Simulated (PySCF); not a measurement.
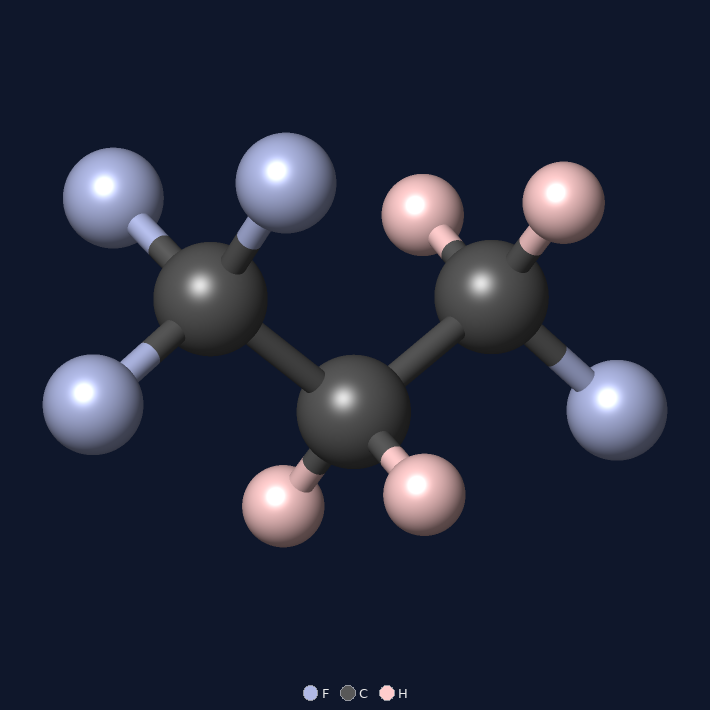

Source: calculation with PySCF.

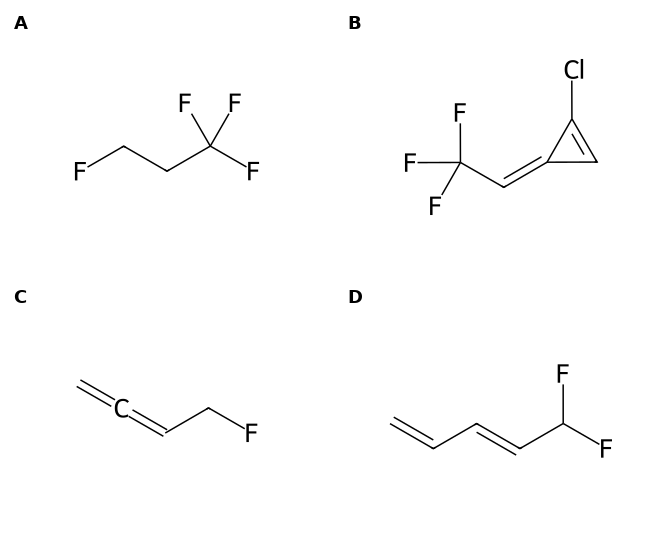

Which structural formula matches the 3D model?

A, `FCCC(F)(F)F`.

Time and hardware: 4 timed runs behind this (inputs of 10 to 13 atoms) needed 16 s to 1.9 min of wall time each, on one thread (processor not recorded).
